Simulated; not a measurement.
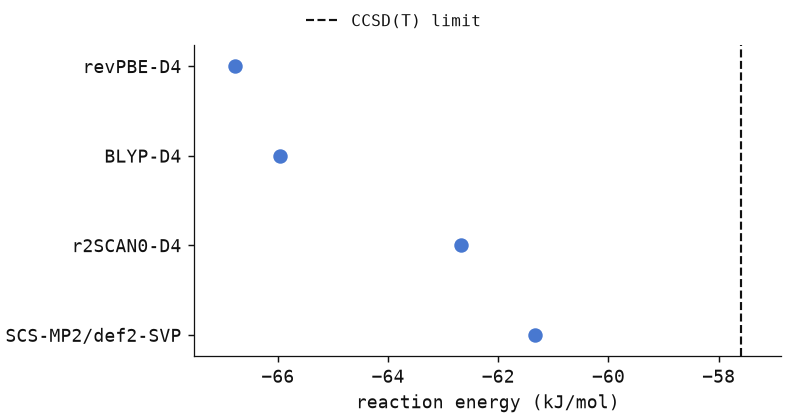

Electronic reaction energy of YN₂H₅O ([NH2][Y]([NH2])[OH]) + HF (F) → YN₂H₄F ([NH2][Y]([NH2])[F]) + H₂O (O) (SMILES in brackets) at several levels (functionals in def2-TZVPP unless a basis is named), isolated molecules at PBE0-D4 triple-zeta geometries, minima by their frequencies, no zero-point or thermal terms. The line is frozen-core CCSD(T) at the basis limit (MP2 extrapolated from triple and quadruple zeta, plus CCSD(T) less MP2 in a smaller set). The distance of SCS-MP2/def2-SVP to the limit includes basis error. Core potentials past Kr.

Q: What do zero-point energy and temperature add?

A: Zero-point change 4.2 kJ/mol; at 298.15 K and 1 bar the CCSD(T) limit plus thermal terms gives an enthalpy of reaction of −54.5 and a free energy of −55.0 kJ/mol (harmonic PBE0-D4 modes, ideal gas).

Q: Give the values.

A:
| level | kJ/mol | less CCSD(T) limit |
| --- | --- | --- |
| revPBE-D4 | −66.8 | −9.2 |
| BLYP-D4 | −66.0 | −8.4 |
| r2SCAN0-D4 | −62.7 | −5.1 |
| SCS-MP2/def2-SVP | −61.3 | −3.7 |
| CCSD(T) limit | −57.6 | 0.0 |

Known limits of this run: outer-core shells are correlated without core-valence functions, which makes the correlated values less sure.
